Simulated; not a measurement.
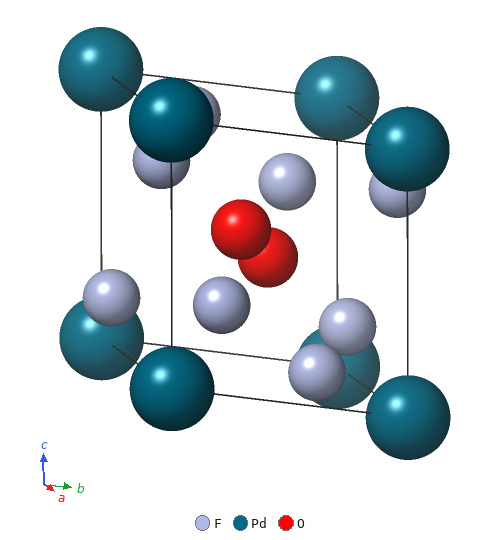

Drawn in the spheres-only manner and seen slightly off an axis. The edges of the simulation cell are marked.

```xyz
9
Lattice="4.8746 0.0000 0.0000 -1.0297 4.8049 0.0000 -0.0547 -1.0048 4.8433" Properties=species:S:1:pos:R:3 pbc="T T T"
F     0.5014    4.3665    0.9783
F     3.2889   -0.5664    3.8649
Pd    0.0000    0.0000    0.0000
F     0.7294    0.6146    4.4025
F     3.0609    3.1855    0.4407
O     1.6271    2.2838    2.1698
O     2.1632    1.5163    2.6735
F    -0.4192    2.9887    3.2886
F     4.2095    0.8114    1.5547
```

Run with DFT, PAW plane waves, LDA and these settings: 420 eV cutoff, a 4×4×4 k-point grid, Fermi-Dirac smearing of 0.1 eV, no spin polarisation.

List the Bader charges.

Pd +1.96 e; O +0.36 e; F -0.45 e.

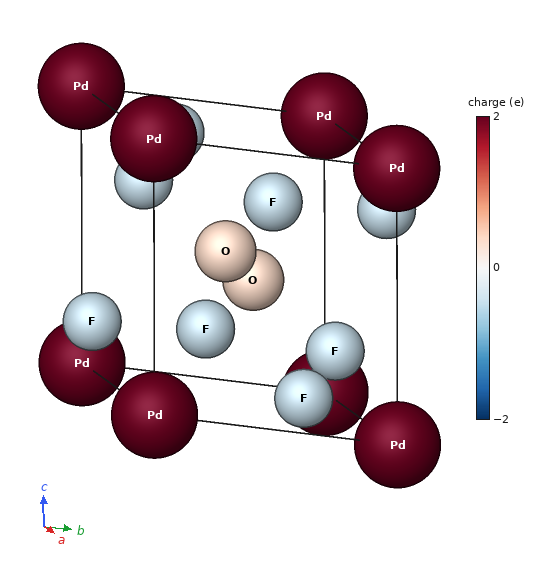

The atoms coloured by those charges.

Where the cell comes from: a generated cell, made by putting these elements into a known structure type (the compound may or may not exist in this form). No relaxation was applied. It went into a calculation with the program.

At this level of theory the cell isn't at rest (force components up to 6.2 eV/Å), so its distances can differ from those at equilibrium, the more so the softer the solid.

Time and hardware: the run behind this (9 atoms in its input) took 71 s on one thread (processor not recorded). The program was a development build.
